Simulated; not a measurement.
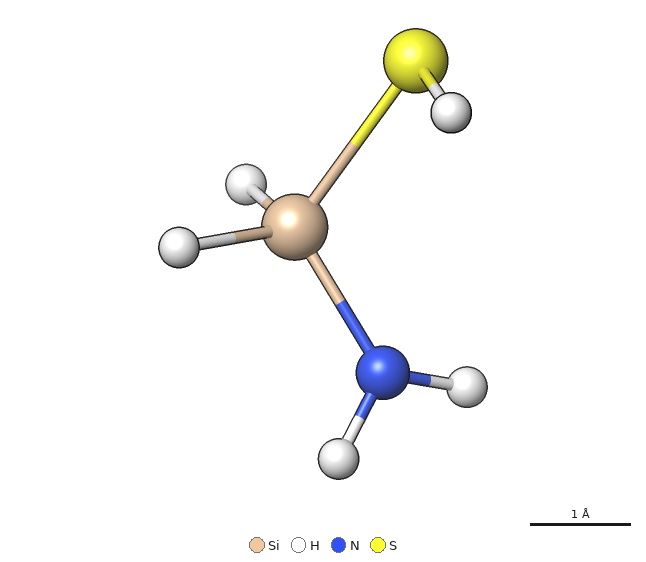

Rendered structure (ball-and-stick style). Every bond is drawn as one stick, whatever its order.

Computed geometry: PBE0-D4/def2-TZVP optimisation.

Describe the molecule.

It has 8 atoms: 5 hydrogen, 1 nitrogen, 1 sulfur and 1 silicon (H₅NSSi). This geometry has C1 symmetry. Coordination, clear cases only: 1 Si tetrahedral; 1 S bent.

The parts below concern this one geometry. Atoms keep their numbers from picture to picture.

**Dipole moment**

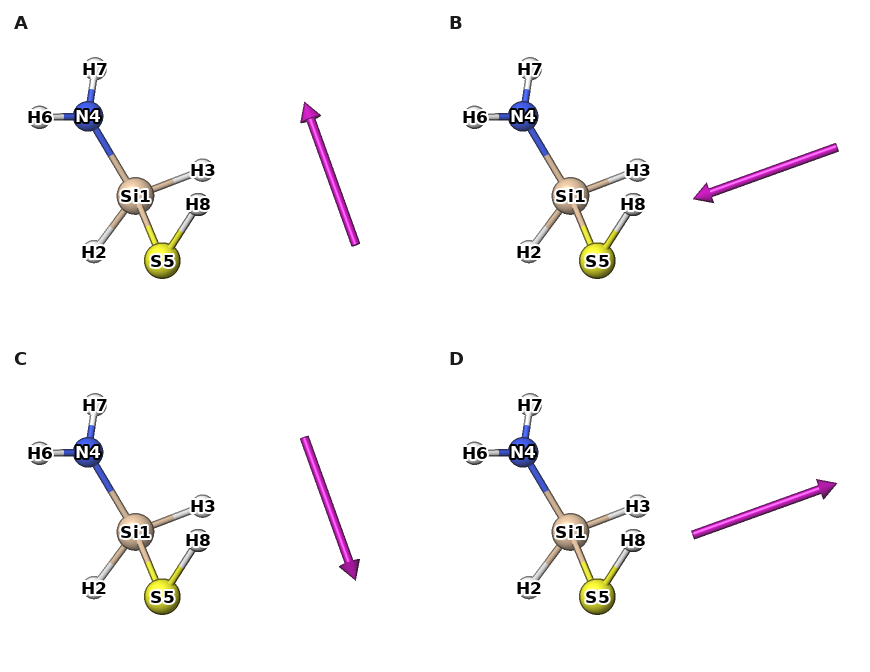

The same molecule four times, each with an arrow. Method: RKS PBE0-D4/def2-TZVP.

Which arrow points along the dipole moment, from the negative to the positive end?

A. The dipole moment is 2.26 D; it points from the side of S5 to the side of H7 (the outermost atoms at the two ends).

**Vibrations**

Harmonic vibrations computed with RKS PBE0-D4/def2-TZVP at a stationary point of the same level.

List the wavenumbers.

18 modes: 119, 228, 266, 338, 507, 530, 661, 761, 848, 883, 932, 961, 1572, 2205, 2228, 2709, 3617, 3718 cm⁻¹.

**Charges**

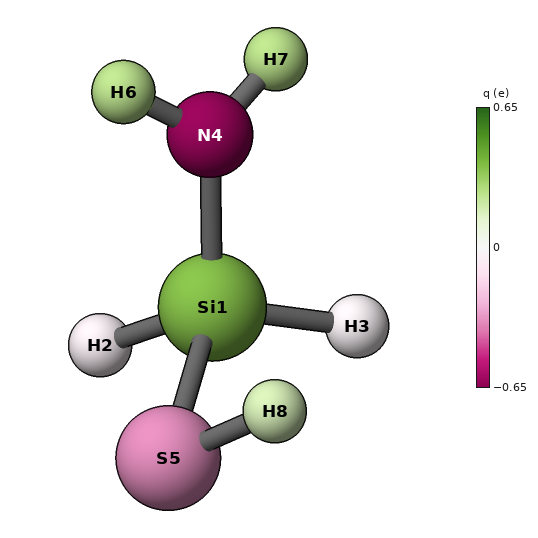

Atoms are coloured by their Mulliken charges. Level of theory: RKS PBE0-D4/def2-TZVP.

Which atom carries the highest charge (most positive or least negative)?

Si1 (0.37 e).

And the lowest?

N4 (−0.62 e).

List the Mulliken charges.

| atom | value (e) |
| --- | --- |
| Si1 | 0.37 |
| H2 | −0.04 |
| H3 | −0.03 |
| N4 | −0.62 |
| S5 | −0.34 |
| H6 | 0.24 |
| H7 | 0.24 |
| H8 | 0.17 |

Mulliken values depend strongly on the basis set and can even reverse the polarity of a bond.

Wall time of the runs with 8 atoms in the input: PBE0-D4/def2-TZVP relaxation, 5.5 s; PBE0-D4/def2-TZVP vibrational analysis, 34 s. They ran on 4 threads (processor not recorded). The times give a sense of scale, and aren't a controlled comparison. The program was a development build.
